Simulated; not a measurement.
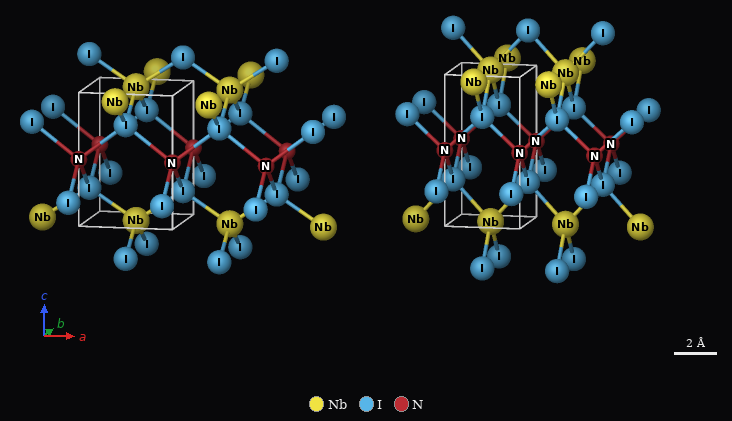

Two geometries of solid NbI2N (a generated structure, set up in P-4m2) (coarse preliminary run), drawn at one scale. One is the start of a relaxation, the other its converged end. A ball-and-stick model of the cell of the calculation, repeated 2 × 1 × 1 with one cell outlined, seen slightly off an axis.

The calculation used DFT PBE, scalar-relativistic, plane waves, PAW. Settings: plane-wave cutoff 420 eV; k-point mesh 4 × 4 × 4; occupations gaussian; smearing width 0.1 eV; no spin polarisation; cell and atoms relaxed; force threshold 0.04 eV/Å; at most 70 steps.

**Which of the two is the end point?**

The right one is the relaxed one. Over 8 accepted moves (9 points after the start) the energy falls by 337 meV per atom. The largest force component goes from 0.33 to 0.018 eV/Å. Pressure: −4.61 GPa at the start and 0.05 GPa at the end. The SCF was repeated once at an unchanged geometry on a basis and grid sized afresh for the cell, which shifted the energy by 1.0 meV per atom at most. The largest moves relative to the cell, 0.28 Å, are those of I atoms. N and Nb stay in place. The drawn cell changes as follows: a = b 4.586 → 3.665 Å (−20.1 %), c 6.472 → 7.337 Å (+13.4 %); the volume changes by −27.6 %. Among the contacts that change: I–N 2.877 → 2.494 Å, I–Nb 2.739 → 2.696 Å. Bond angles that change, for instance: I–Nb–I 113.7° → 85.7°, Nb–I–Nb 113.7° → 85.7°, I–Nb–I 107.4° → 122.5°. The space group stays P-4m2 (No. 115).

Run time: the PBE cell relaxation behind this (4 atoms in its input) took 59 s of wall time on one thread of AMD EPYC 7R13 (Zen 3), with a peak memory of 0.46 GiB. The command was `dft run input.yaml --threads 1 --pin off --max-ram 2048MiB --backend cpu --events-out ev --progress --plain --runs-dir out`. The host was shared, and the program was a development build.
